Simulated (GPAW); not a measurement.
# Charge redistribution in BaTe

BaTe, cubic, space group Pm3̄m (No. 221), with a = 4.264 Å. The map shows the electron density less that of free, spherical, neutral atoms set at the same places, in a plane through a Ba atom and its nearest Te neighbour. It comes from a density by PBE in GPAW (a 450 eV cutoff and 6 × 6 × 6 k-points). The geometry is the one relaxed with PBE. Orange marks more electrons than in the free atoms, purple fewer; grey discs hide the 0.65 Å about each nucleus in or near the plane.

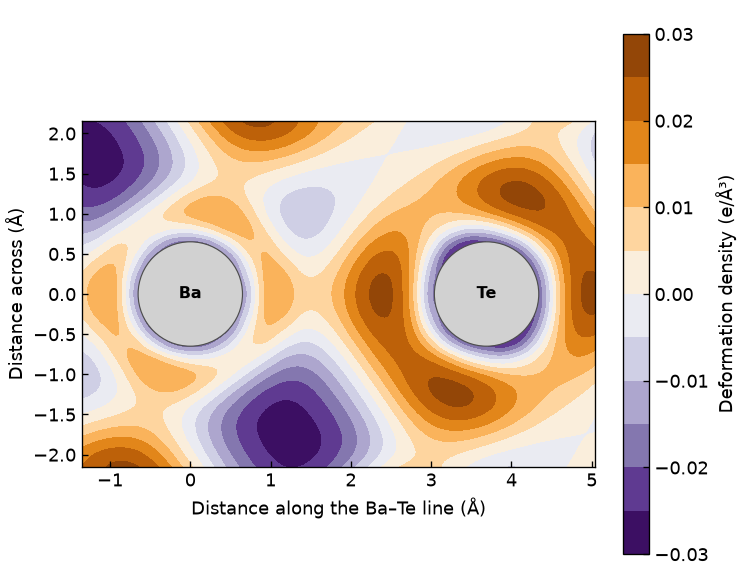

Ba and Te are 3.69 Å apart. Along the line between them the deformation density peaks 1.28 Å from Te, at 0.028 e/Å³; halfway it is 0.012 e/Å³. Counted over the region closer to an atom than to any other, the charges are Te −0.27 e and Ba +0.27 e (positive where electrons were lost). This is not the usual form of BaTe, which has the space group Fm3̄m.

Values given without a source come from calculations.

Cost of the run (GPAW, SCF and density, PBE, BaTe, 2 atoms, k-mesh 6×6×6, cutoff 450 eV): 4.4 s of wall time on 4 MPI ranks of Arm Neoverse V2, shared host.
